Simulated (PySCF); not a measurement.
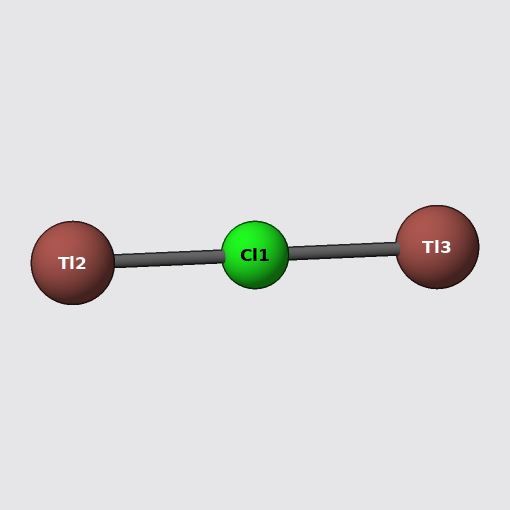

The questions are on atomic polar tensor charges. The species has charge +1 and is a spin singlet. Computed geometry: PBE0/def2-TZVP with core potentials optimisation. Level of theory: RKS-based PBE0, Cl def2-TZVP, Tl def2-TZVP with ECP60; scalar-relativistic core potentials; density fitting (PySCF 2.14.0).

Give the atomic polar tensor charges atom by atom.

```tsv
atom	value (e)
Cl1	−1.07
Tl2	1.03
Tl3	1.03
```

The run warned: a mode under 25 cm-1 is near the numerical noise.

Its softest mode lies under 30 cm⁻¹, so another, bent or twisted shape can't be ruled out.

The PySCF run behind this (3 atoms in its input) needed 18 s (wall time) on 4 threads (processor not recorded).
